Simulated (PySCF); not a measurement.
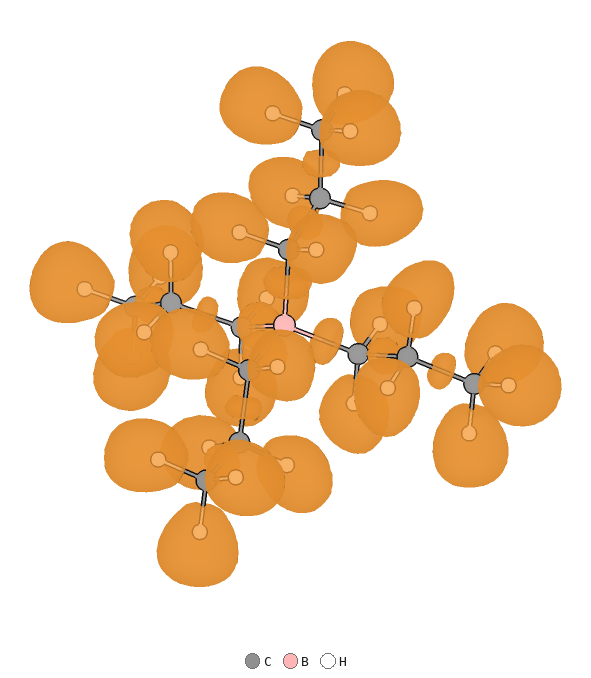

*C₁₂H₂₈B (charge −1). Isosurface of the ELF at 0.85 (orange), seen at a tilt. Core shells and regions of very low density are left out.*

Geometry: GFN2-xTB.

All numbers below come from KT3/6-31G*, SCF density, gas phase, non-relativistic in PySCF.

Input

```
{"job": {"xc": "KT3", "basis": "6-31G*", "kind": "nmr", "pop": true}, "charge": -1, "multiplicity": 1}
C      2.502703    -1.916536    -2.568199
C      1.930591    -1.437793    -1.233500
C      0.689229    -0.565774    -1.398114
B      0.000124     0.000899     0.000602
C     -0.454129    -1.248614     0.992872
C     -1.455400    -2.242350     0.410984
C     -1.822345    -3.359197     1.388764
C      1.076438     0.914359     0.872081
C      1.648167     2.140399     0.165930
C      2.630863     2.924344     1.036450
C     -1.311615     0.903811    -0.464892
C     -2.125118     1.542469     0.657239
C     -3.313792     2.354875     0.142300
H      2.777679    -1.065042    -3.190579
H      1.761667    -2.503454    -3.110853
H      3.391144    -2.536356    -2.425667
H      2.701173    -0.874453    -0.703091
H      1.683256    -2.309943    -0.624668
H     -0.050369    -1.142476    -1.965427
H      0.958114     0.277963    -2.044071
H      0.432583    -1.812979     1.303692
H     -0.882760    -0.846837     1.918276
H     -2.366729    -1.713238     0.124675
H     -1.037939    -2.690998    -0.492896
H     -0.933770    -3.923188     1.672391
H     -2.258792    -2.941608     2.296049
H     -2.543170    -4.054908     0.952571
H      0.602713     1.255192     1.799938
H      1.919224     0.288763     1.187965
H      0.831682     2.804144    -0.126179
H      2.160396     1.827843    -0.746468
H      3.469487     2.291740     1.327223
H      3.027657     3.795819     0.510206
H      2.140301     3.270231     1.946240
H     -0.986135     1.705289    -1.138087
H     -1.993095     0.283740    -1.058642
H     -2.496447     0.762666     1.325464
H     -1.480017     2.198852     1.245016
H     -3.988405     1.719302    -0.431261
H     -3.880741     2.802213     0.962277
H     -2.971210     3.156651    -0.511758
```

Run with:

```sh
OMP_NUM_THREADS=1 python ens_run.py task.json out
```

What do the ELF domains correspond to?

At this value the surface marks out four regions between bonded B–C atoms (shared pairs), eight regions between bonded C–C atoms (shared pairs) and 28 regions around hydrogen nuclei.

Values along some short contacts:
C–C (1.53 Å): the ELF peaks at about 0.95 between the atoms; a covalent bond. C–B (1.66 Å): the ELF peaks at about 0.95 between the atoms; a shared electron pair.

Time and hardware: the KT3/6-31G* NMR shielding run behind this (41 atoms in its input) took 2.2 min (wall time) on one thread of Intel Xeon Platinum 8488C, with a peak memory of 1 GiB. The host was shared, so the time is rough.
